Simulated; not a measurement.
**Molecular dynamics of ZnSiH4ClOF (part 1 of 5)**

- system: ZnSiH4ClOF
- method: UKS PBE0-D4/def2-SVP

It belongs to a series of runs on one base structure; here: dynamics from the highest image of the converged band. Figures and captions count atoms from 1; the log counts them from 0 in places.

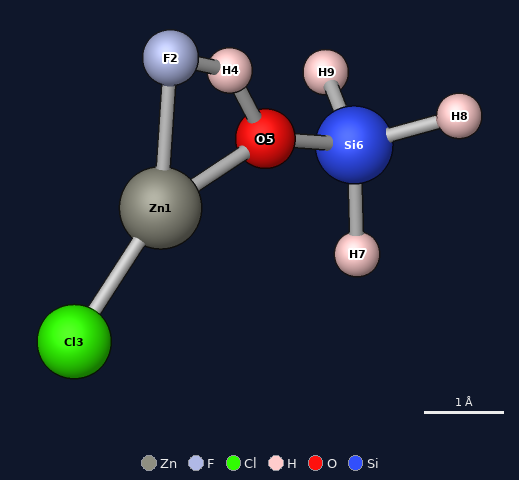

*The structure as given in the input (ball-and-stick view, seen at a tilt; atoms are numbered from 1 in the order of the input). Sticks mark near contacts.*

Input:
```yaml
crystal:
  periodic: [false, false, false]
  atoms:
    - { symbol: Zn, position_ang: [-1.294309, 0.097034, -1.386331] }
    - { symbol: F, position_ang: [0.211875, -0.887254, -2.256606] }
    - { symbol: Cl, position_ang: [-3.225351, 0.781008, -1.872328] }
    - { symbol: H, position_ang: [0.539754, -0.65454, -1.207408] }
    - { symbol: O, position_ang: [0.161223, -0.106494, -0.160042] }
    - { symbol: Si, position_ang: [0.769361, 0.134937, 1.373013] }
    - { symbol: H, position_ang: [-0.24936, 0.875924, 2.173716] }
    - { symbol: H, position_ang: [2.02823, 0.935024, 1.308818] }
    - { symbol: H, position_ang: [1.058476, -1.175841, 2.027168] }
magnetization:
  spin_polarized: true
basis:
  gaussian: { orbitals: def2-SVP }
hamiltonian:
  xc: pbe0
  dispersion: d4
md:
  timestep: 0.5
  n_steps: 200
  ensemble: nve
  temperature: 300.0
  initial_velocities: maxwell_boltzmann
  seed: 10678
```

Machine: 4 threads of Arm Neoverse N1, 16 GiB of memory available, shared host.

Launched with:
```bash
dft run input.yaml --threads 4 --pin off --max-ram 5120MiB --backend cpu --events-out ev --progress --plain --runs-dir out
```

Output:
```
Engine: dft, aarch64-unknown-linux-gnu
Functional definition: PBE0
  parameter a = 0.25
  parameter kappa = 0.804
  parameter beta = 0.06672455060314922
  exchange = (1 - a)*pbe_x(kappa = kappa, mu = beta*pi^2/3) + a*exact_x
  correlation = pbe_c(beta = beta)
1160 factors; integrals over basis functions are off by at most 3.1e-4 eV
mean field evaluation 1: about -73610.7099 eV, gradient 4.1e1 eV
mean field evaluation 2: about -73602.3114 eV, gradient 6.4e1 eV
mean field evaluation 4: about -73616.2121 eV, gradient 3.0e0 eV
mean field evaluation 8: about -73616.3127 eV, gradient 1.6e-1 eV
mean field evaluation 16: about -73616.3128 eV, gradient 2.1e-5 eV
mean field -73616.31278615 eV, -2705.3495959619 hartree, gradient 2.1e-5 eV, S^2 0.000000; 0 other end points of the search recorded, 0 dependent functions left out
the calculation of the forces begins
reference -73616.31282448 eV, -2705.3495973707 hartree; 41, 41 occupied and 74, 74 virtual orbitals, 1160 factors
md step     0: t =     0.00 fs  T =   300.0 K  F+E_penalty+E_count = -73616.47259205 eV  E_kin = 0.271446 eV  conserved = -73616.20114606 eV  (29 SCF iters)
these checks for a lower state are left out or cut short: starts, cluster_reference, orbital_swaps, neighbouring_geometries, increment
1160 factors; integrals over basis functions are off by at most 3.1e-4 eV
mean field -73616.30952969 eV, -2705.3494762894 hartree, gradient 1.4e-5 eV, S^2 0.000000; 0 other end points of the search recorded, 0 dependent functions left out
the calculation of the forces begins
reference -73616.30956799 eV, -2705.3494776969 hartree; 41, 41 occupied and 74, 74 virtual orbitals, 1160 factors
md step     1: t =     0.50 fs  T =   296.4 K  F+E_penalty+E_count = -73616.46929851 eV  E_kin = 0.268177 eV  conserved = -73616.20112193 eV  (26 SCF iters)
[... from here on the SCF iterations and repeated set-up lines of each step are left out, up to the last step ...]
md step     2: t =     1.00 fs  T =   286.0 K  F+E_penalty+E_count = -73616.45983434 eV  E_kin = 0.258791 eV  conserved = -73616.20104347 eV  (26 SCF iters)
md step     3: t =     1.50 fs  T =   270.2 K  F+E_penalty+E_count = -73616.44544317 eV  E_kin = 0.244522 eV  conserved = -73616.20092088 eV  (26 SCF iters)
md step     4: t =     2.00 fs  T =   251.2 K  F+E_penalty+E_count = -73616.42804746 eV  E_kin = 0.227271 eV  conserved = -73616.20077624 eV  (26 SCF iters)
md step     5: t =     2.50 fs  T =   231.3 K  F+E_penalty+E_count = -73616.40990655 eV  E_kin = 0.209268 eV  conserved = -73616.20063866 eV  (27 SCF iters)
md step     6: t =     3.00 fs  T =   212.9 K  F+E_penalty+E_count = -73616.39316520 eV  E_kin = 0.192628 eV  conserved = -73616.20053710 eV  (26 SCF iters)
md step     7: t =     3.50 fs  T =   197.7 K  F+E_penalty+E_count = -73616.37940625 eV  E_kin = 0.178914 eV  conserved = -73616.20049228 eV  (26 SCF iters)
md step     8: t =     4.00 fs  T =   186.6 K  F+E_penalty+E_count = -73616.36933625 eV  E_kin = 0.168827 eV  conserved = -73616.20050907 eV  (27 SCF iters)
md step     9: t =     4.50 fs  T =   179.2 K  F+E_penalty+E_count = -73616.36270444 eV  E_kin = 0.162128 eV  conserved = -73616.20057637 eV  (27 SCF iters)
md step    10: t =     5.00 fs  T =   174.4 K  F+E_penalty+E_count = -73616.35847068 eV  E_kin = 0.157800 eV  conserved = -73616.20067082 eV  (26 SCF iters)
md step    11: t =     5.50 fs  T =   170.6 K  F+E_penalty+E_count = -73616.35516101 eV  E_kin = 0.154396 eV  conserved = -73616.20076491 eV  (26 SCF iters)
md step    12: t =     6.00 fs  T =   166.3 K  F+E_penalty+E_count = -73616.35129177 eV  E_kin = 0.150457 eV  conserved = -73616.20083470 eV  (27 SCF iters)
md step    13: t =     6.50 fs  T =   160.1 K  F+E_penalty+E_count = -73616.34574144 eV  E_kin = 0.144876 eV  conserved = -73616.20086550 eV  (26 SCF iters)
md step    14: t =     7.00 fs  T =   151.6 K  F+E_penalty+E_count = -73616.33798582 eV  E_kin = 0.137132 eV  conserved = -73616.20085344 eV  (27 SCF iters)
md step    15: t =     7.50 fs  T =   140.8 K  F+E_penalty+E_count = -73616.32816915 eV  E_kin = 0.127365 eV  conserved = -73616.20080436 eV  (27 SCF iters)
md step    16: t =     8.00 fs  T =   128.5 K  F+E_penalty+E_count = -73616.31702907 eV  E_kin = 0.116300 eV  conserved = -73616.20072896 eV  (26 SCF iters)
md step    17: t =     8.50 fs  T =   116.1 K  F+E_penalty+E_count = -73616.30572723 eV  E_kin = 0.105087 eV  conserved = -73616.20064063 eV  (26 SCF iters)
md step    18: t =     9.00 fs  T =   105.1 K  F+E_penalty+E_count = -73616.29563439 eV  E_kin = 0.095081 eV  conserved = -73616.20055364 eV  (28 SCF iters)
md step    19: t =     9.50 fs  T =    96.9 K  F+E_penalty+E_count = -73616.28811154 eV  E_kin = 0.087632 eV  conserved = -73616.20047945 eV  (27 SCF iters)
md step    20: t =    10.00 fs  T =    92.7 K  F+E_penalty+E_count = -73616.28432198 eV  E_kin = 0.083894 eV  conserved = -73616.20042757 eV  (28 SCF iters)
md step    21: t =    10.50 fs  T =    93.6 K  F+E_penalty+E_count = -73616.28508272 eV  E_kin = 0.084679 eV  conserved = -73616.20040374 eV  (31 SCF iters)
md step    22: t =    11.00 fs  T =    99.9 K  F+E_penalty+E_count = -73616.29076599 eV  E_kin = 0.090355 eV  conserved = -73616.20041107 eV  (28 SCF iters)
md step    23: t =    11.50 fs  T =   111.4 K  F+E_penalty+E_count = -73616.30124734 eV  E_kin = 0.100798 eV  conserved = -73616.20044984 eV  (28 SCF iters)
md step    24: t =    12.00 fs  T =   127.5 K  F+E_penalty+E_count = -73616.31590151 eV  E_kin = 0.115384 eV  conserved = -73616.20051744 eV  (27 SCF iters)
md step    25: t =    12.50 fs  T =   147.0 K  F+E_penalty+E_count = -73616.33364695 eV  E_kin = 0.133039 eV  conserved = -73616.20060843 eV  (26 SCF iters)
md step    26: t =    13.00 fs  T =   168.4 K  F+E_penalty+E_count = -73616.35304095 eV  E_kin = 0.152327 eV  conserved = -73616.20071410 eV  (27 SCF iters)
md step    27: t =    13.50 fs  T =   189.7 K  F+E_penalty+E_count = -73616.37242624 eV  E_kin = 0.171606 eV  conserved = -73616.20082070 eV  (27 SCF iters)
md step    28: t =    14.00 fs  T =   209.1 K  F+E_penalty+E_count = -73616.39013331 eV  E_kin = 0.189219 eV  conserved = -73616.20091460 eV  (27 SCF iters)
md step    29: t =    14.50 fs  T =   225.2 K  F+E_penalty+E_count = -73616.40470868 eV  E_kin = 0.203730 eV  conserved = -73616.20097912 eV  (26 SCF iters)
md step    30: t =    15.00 fs  T =   236.7 K  F+E_penalty+E_count = -73616.41516150 eV  E_kin = 0.214158 eV  conserved = -73616.20100348 eV  (27 SCF iters)
md step    31: t =    15.50 fs  T =   243.3 K  F+E_penalty+E_count = -73616.42115733 eV  E_kin = 0.220178 eV  conserved = -73616.20097904 eV  (33 SCF iters)
md step    32: t =    16.00 fs  T =   245.6 K  F+E_penalty+E_count = -73616.42312877 eV  E_kin = 0.222221 eV  conserved = -73616.20090785 eV  (33 SCF iters)
md step    33: t =    16.50 fs  T =   244.7 K  F+E_penalty+E_count = -73616.42223236 eV  E_kin = 0.221429 eV  conserved = -73616.20080352 eV  (33 SCF iters)
md step    34: t =    17.00 fs  T =   242.5 K  F+E_penalty+E_count = -73616.42013183 eV  E_kin = 0.219442 eV  conserved = -73616.20068955 eV  (33 SCF iters)
md step    35: t =    17.50 fs  T =   241.0 K  F+E_penalty+E_count = -73616.41863038 eV  E_kin = 0.218036 eV  conserved = -73616.20059445 eV  (33 SCF iters)
md step    36: t =    18.00 fs  T =   241.7 K  F+E_penalty+E_count = -73616.41923122 eV  E_kin = 0.218687 eV  conserved = -73616.20054372 eV  (33 SCF iters)
md step    37: t =    18.50 fs  T =   245.6 K  F+E_penalty+E_count = -73616.42274834 eV  E_kin = 0.222197 eV  conserved = -73616.20055102 eV  (33 SCF iters)
md step    38: t =    19.00 fs  T =   252.5 K  F+E_penalty+E_count = -73616.42909165 eV  E_kin = 0.228477 eV  conserved = -73616.20061460 eV  (33 SCF iters)
md step    39: t =    19.50 fs  T =   261.5 K  F+E_penalty+E_count = -73616.43729500 eV  E_kin = 0.236577 eV  conserved = -73616.20071789 eV  (33 SCF iters)
md step    40: t =    20.00 fs  T =   270.7 K  F+E_penalty+E_count = -73616.44577661 eV  E_kin = 0.244943 eV  conserved = -73616.20083376 eV  (33 SCF iters)
md step    41: t =    20.50 fs  T =   278.3 K  F+E_penalty+E_count = -73616.45274972 eV  E_kin = 0.251815 eV  conserved = -73616.20093438 eV  (33 SCF iters)
md step    42: t =    21.00 fs  T =   282.5 K  F+E_penalty+E_count = -73616.45665204 eV  E_kin = 0.255654 eV  conserved = -73616.20099821 eV  (29 SCF iters)
md step    43: t =    21.50 fs  T =   282.3 K  F+E_penalty+E_count = -73616.45648161 eV  E_kin = 0.255467 eV  conserved = -73616.20101427 eV  (33 SCF iters)
md step    44: t =    22.00 fs  T =   277.4 K  F+E_penalty+E_count = -73616.45197053 eV  E_kin = 0.250987 eV  conserved = -73616.20098350 eV  (33 SCF iters)
md step    45: t =    22.50 fs  T =   268.2 K  F+E_penalty+E_count = -73616.44358262 eV  E_kin = 0.242667 eV  conserved = -73616.20091593 eV  (26 SCF iters)
md step    46: t =    23.00 fs  T =   255.9 K  F+E_penalty+E_count = -73616.43236961 eV  E_kin = 0.231544 eV  conserved = -73616.20082581 eV  (26 SCF iters)
md step    47: t =    23.50 fs  T =   242.1 K  F+E_penalty+E_count = -73616.41974567 eV  E_kin = 0.219017 eV  conserved = -73616.20072854 eV  (26 SCF iters)
md step    48: t =    24.00 fs  T =   228.3 K  F+E_penalty+E_count = -73616.40723957 eV  E_kin = 0.206601 eV  conserved = -73616.20063896 eV  (26 SCF iters)
md step    49: t =    24.50 fs  T =   216.3 K  F+E_penalty+E_count = -73616.39626907 eV  E_kin = 0.195702 eV  conserved = -73616.20056710 eV  (26 SCF iters)
md step    50: t =    25.00 fs  T =   207.2 K  F+E_penalty+E_count = -73616.38797509 eV  E_kin = 0.187455 eV  conserved = -73616.20051973 eV  (26 SCF iters)
md step    51: t =    25.50 fs  T =   201.8 K  F+E_penalty+E_count = -73616.38311677 eV  E_kin = 0.182618 eV  conserved = -73616.20049923 eV  (26 SCF iters)
md step    52: t =    26.00 fs  T =   200.6 K  F+E_penalty+E_count = -73616.38202674 eV  E_kin = 0.181521 eV  conserved = -73616.20050560 eV  (27 SCF iters)
md step    53: t =    26.50 fs  T =   203.4 K  F+E_penalty+E_count = -73616.38460833 eV  E_kin = 0.184071 eV  conserved = -73616.20053686 eV  (27 SCF iters)
md step    54: t =    27.00 fs  T =   209.7 K  F+E_penalty+E_count = -73616.39036470 eV  E_kin = 0.189774 eV  conserved = -73616.20059070 eV  (27 SCF iters)
md step    55: t =    27.50 fs  T =   218.6 K  F+E_penalty+E_count = -73616.39844893 eV  E_kin = 0.197787 eV  conserved = -73616.20066153 eV  (25 SCF iters)
md step    56: t =    28.00 fs  T =   228.8 K  F+E_penalty+E_count = -73616.40774741 eV  E_kin = 0.207005 eV  conserved = -73616.20074261 eV  (25 SCF iters)
md step    57: t =    28.50 fs  T =   238.9 K  F+E_penalty+E_count = -73616.41699493 eV  E_kin = 0.216171 eV  conserved = -73616.20082367 eV  (26 SCF iters)
md step    58: t =    29.00 fs  T =   247.6 K  F+E_penalty+E_count = -73616.42493532 eV  E_kin = 0.224043 eV  conserved = -73616.20089278 eV  (25 SCF iters)
md step    59: t =    29.50 fs  T =   253.7 K  F+E_penalty+E_count = -73616.43051705 eV  E_kin = 0.229580 eV  conserved = -73616.20093709 eV  (25 SCF iters)
md step    60: t =    30.00 fs  T =   256.6 K  F+E_penalty+E_count = -73616.43310186 eV  E_kin = 0.232158 eV  conserved = -73616.20094411 eV  (26 SCF iters)
md step    61: t =    30.50 fs  T =   256.1 K  F+E_penalty+E_count = -73616.43264738 eV  E_kin = 0.231741 eV  conserved = -73616.20090660 eV  (26 SCF iters)
md step    62: t =    31.00 fs  T =   253.1 K  F+E_penalty+E_count = -73616.42980431 eV  E_kin = 0.228977 eV  conserved = -73616.20082696 eV  (26 SCF iters)
md step    63: t =    31.50 fs  T =   248.8 K  F+E_penalty+E_count = -73616.42587197 eV  E_kin = 0.225153 eV  conserved = -73616.20071856 eV  (26 SCF iters)
md step    64: t =    32.00 fs  T =   245.3 K  F+E_penalty+E_count = -73616.42258456 eV  E_kin = 0.221980 eV  conserved = -73616.20060466 eV  (28 SCF iters)
md step    65: t =    32.50 fs  T =   244.5 K  F+E_penalty+E_count = -73616.42174514 eV  E_kin = 0.221231 eV  conserved = -73616.20051378 eV  (26 SCF iters)
md step    66: t =    33.00 fs  T =   247.9 K  F+E_penalty+E_count = -73616.42478144 eV  E_kin = 0.224309 eV  conserved = -73616.20047225 eV  (26 SCF iters)
md step    67: t =    33.50 fs  T =   256.2 K  F+E_penalty+E_count = -73616.43234081 eV  E_kin = 0.231845 eV  conserved = -73616.20049577 eV  (26 SCF iters)
md step    68: t =    34.00 fs  T =   269.1 K  F+E_penalty+E_count = -73616.44405085 eV  E_kin = 0.243468 eV  conserved = -73616.20058303 eV  (26 SCF iters)
md step    69: t =    34.50 fs  T =   284.9 K  F+E_penalty+E_count = -73616.45853604 eV  E_kin = 0.257820 eV  conserved = -73616.20071592 eV  (26 SCF iters)
md step    70: t =    35.00 fs  T =   301.5 K  F+E_penalty+E_count = -73616.47369943 eV  E_kin = 0.272836 eV  conserved = -73616.20086377 eV  (26 SCF iters)
md step    71: t =    35.50 fs  T =   316.3 K  F+E_penalty+E_count = -73616.48719646 eV  E_kin = 0.286204 eV  conserved = -73616.20099270 eV  (26 SCF iters)
md step    72: t =    36.00 fs  T =   327.0 K  F+E_penalty+E_count = -73616.49696207 eV  E_kin = 0.295887 eV  conserved = -73616.20107547 eV  (26 SCF iters)
md step    73: t =    36.50 fs  T =   332.2 K  F+E_penalty+E_count = -73616.50164147 eV  E_kin = 0.300544 eV  conserved = -73616.20109776 eV  (26 SCF iters)
md step    74: t =    37.00 fs  T =   331.3 K  F+E_penalty+E_count = -73616.50082173 eV  E_kin = 0.299761 eV  conserved = -73616.20106032 eV  (26 SCF iters)
md step    75: t =    37.50 fs  T =   325.0 K  F+E_penalty+E_count = -73616.49503327 eV  E_kin = 0.294057 eV  conserved = -73616.20097637 eV  (26 SCF iters)
md step    76: t =    38.00 fs  T =   314.6 K  F+E_penalty+E_count = -73616.48555990 eV  E_kin = 0.284695 eV  conserved = -73616.20086486 eV  (26 SCF iters)
md step    77: t =    38.50 fs  T =   302.2 K  F+E_penalty+E_count = -73616.47414044 eV  E_kin = 0.273394 eV  conserved = -73616.20074604 eV  (26 SCF iters)
md step    78: t =    39.00 fs  T =   289.6 K  F+E_penalty+E_count = -73616.46264159 eV  E_kin = 0.262003 eV  conserved = -73616.20063835 eV  (27 SCF iters)
md step    79: t =    39.50 fs  T =   278.7 K  F+E_penalty+E_count = -73616.45276508 eV  E_kin = 0.252209 eV  conserved = -73616.20055658 eV  (25 SCF iters)
md step    80: t =    40.00 fs  T =   271.1 K  F+E_penalty+E_count = -73616.44582113 eV  E_kin = 0.245313 eV  conserved = -73616.20050767 eV  (26 SCF iters)
md step    81: t =    40.50 fs  T =   267.6 K  F+E_penalty+E_count = -73616.44259254 eV  E_kin = 0.242097 eV  conserved = -73616.20049574 eV  (26 SCF iters)
md step    82: t =    41.00 fs  T =   268.3 K  F+E_penalty+E_count = -73616.44327152 eV  E_kin = 0.242752 eV  conserved = -73616.20052002 eV  (26 SCF iters)
md step    83: t =    41.50 fs  T =   272.9 K  F+E_penalty+E_count = -73616.44747169 eV  E_kin = 0.246896 eV  conserved = -73616.20057582 eV  (27 SCF iters)
md step    84: t =    42.00 fs  T =   280.3 K  F+E_penalty+E_count = -73616.45430430 eV  E_kin = 0.253649 eV  conserved = -73616.20065539 eV  (26 SCF iters)
md step    85: t =    42.50 fs  T =   289.3 K  F+E_penalty+E_count = -73616.46251016 eV  E_kin = 0.261763 eV  conserved = -73616.20074703 eV  (26 SCF iters)
md step    86: t =    43.00 fs  T =   298.2 K  F+E_penalty+E_count = -73616.47064513 eV  E_kin = 0.269808 eV  conserved = -73616.20083716 eV  (30 SCF iters)
md step    87: t =    43.50 fs  T =   305.5 K  F+E_penalty+E_count = -73616.47730172 eV  E_kin = 0.276392 eV  conserved = -73616.20091015 eV  (26 SCF iters)
md step    88: t =    44.00 fs  T =   309.9 K  F+E_penalty+E_count = -73616.48135202 eV  E_kin = 0.280400 eV  conserved = -73616.20095197 eV  (26 SCF iters)
md step    89: t =    44.50 fs  T =   310.8 K  F+E_penalty+E_count = -73616.48217267 eV  E_kin = 0.281220 eV  conserved = -73616.20095232 eV  (27 SCF iters)
md step    90: t =    45.00 fs  T =   308.2 K  F+E_penalty+E_count = -73616.47980761 eV  E_kin = 0.278901 eV  conserved = -73616.20090614 eV  (26 SCF iters)
md step    91: t =    45.50 fs  T =   303.1 K  F+E_penalty+E_count = -73616.47502544 eV  E_kin = 0.274206 eV  conserved = -73616.20081949 eV  (25 SCF iters)
md step    92: t =    46.00 fs  T =   296.8 K  F+E_penalty+E_count = -73616.46922172 eV  E_kin = 0.268514 eV  conserved = -73616.20070797 eV  (26 SCF iters)
md step    93: t =    46.50 fs  T =   291.3 K  F+E_penalty+E_count = -73616.46416471 eV  E_kin = 0.263569 eV  conserved = -73616.20059596 eV  (26 SCF iters)
md step    94: t =    47.00 fs  T =   288.6 K  F+E_penalty+E_count = -73616.46161383 eV  E_kin = 0.261103 eV  conserved = -73616.20051121 eV  (26 SCF iters)
md step    95: t =    47.50 fs  T =   290.0 K  F+E_penalty+E_count = -73616.46289446 eV  E_kin = 0.262418 eV  conserved = -73616.20047611 eV  (26 SCF iters)
md step    96: t =    48.00 fs  T =   296.2 K  F+E_penalty+E_count = -73616.46854868 eV  E_kin = 0.268047 eV  conserved = -73616.20050202 eV  (26 SCF iters)
md step    97: t =    48.50 fs  T =   306.8 K  F+E_penalty+E_count = -73616.47816708 eV  E_kin = 0.277583 eV  conserved = -73616.20058419 eV  (27 SCF iters)
md step    98: t =    49.00 fs  T =   320.2 K  F+E_penalty+E_count = -73616.49046411 eV  E_kin = 0.289761 eV  conserved = -73616.20070316 eV  (25 SCF iters)
md step    99: t =    49.50 fs  T =   334.6 K  F+E_penalty+E_count = -73616.50357521 eV  E_kin = 0.302744 eV  conserved = -73616.20083141 eV  (26 SCF iters)
md step   100: t =    50.00 fs  T =   347.6 K  F+E_penalty+E_count = -73616.51547951 eV  E_kin = 0.314538 eV  conserved = -73616.20094165 eV  (26 SCF iters)
md step   101: t =    50.50 fs  T =   357.4 K  F+E_penalty+E_count = -73616.52442005 eV  E_kin = 0.323405 eV  conserved = -73616.20101467 eV  (26 SCF iters)
md step   102: t =    51.00 fs  T =   362.7 K  F+E_penalty+E_count = -73616.52920793 eV  E_kin = 0.328166 eV  conserved = -73616.20104211 eV  (26 SCF iters)
md step   103: t =    51.50 fs  T =   362.9 K  F+E_penalty+E_count = -73616.52935652 eV  E_kin = 0.328330 eV  conserved = -73616.20102699 eV  (26 SCF iters)
md step   104: t =    52.00 fs  T =   358.2 K  F+E_penalty+E_count = -73616.52504821 eV  E_kin = 0.324069 eV  conserved = -73616.20097958 eV  (26 SCF iters)
md step   105: t =    52.50 fs  T =   349.3 K  F+E_penalty+E_count = -73616.51698736 eV  E_kin = 0.316076 eV  conserved = -73616.20091143 eV  (26 SCF iters)
md step   106: t =    53.00 fs  T =   337.5 K  F+E_penalty+E_count = -73616.50621498 eV  E_kin = 0.305380 eV  conserved = -73616.20083472 eV  (26 SCF iters)
md step   107: t =    53.50 fs  T =   324.0 K  F+E_penalty+E_count = -73616.49393408 eV  E_kin = 0.293179 eV  conserved = -73616.20075544 eV  (27 SCF iters)
md step   108: t =    54.00 fs  T =   310.2 K  F+E_penalty+E_count = -73616.48139522 eV  E_kin = 0.280716 eV  conserved = -73616.20067908 eV  (26 SCF iters)
md step   109: t =    54.50 fs  T =   297.5 K  F+E_penalty+E_count = -73616.46981577 eV  E_kin = 0.269207 eV  conserved = -73616.20060920 eV  (30 SCF iters)
md step   110: t =    55.00 fs  T =   287.1 K  F+E_penalty+E_count = -73616.46030924 eV  E_kin = 0.259757 eV  conserved = -73616.20055256 eV  (26 SCF iters)
md step   111: t =    55.50 fs  T =   279.9 K  F+E_penalty+E_count = -73616.45376989 eV  E_kin = 0.253250 eV  conserved = -73616.20052014 eV  (27 SCF iters)
md step   112: t =    56.00 fs  T =   276.5 K  F+E_penalty+E_count = -73616.45069818 eV  E_kin = 0.250174 eV  conserved = -73616.20052447 eV  (25 SCF iters)
```

Time and hardware: the PBE0-D4/def2-SVP dynamics run behind this (9 atoms in its input) took 18 min of wall time on 4 threads of Arm Neoverse N1. The machine was shared, and the program was a development build.
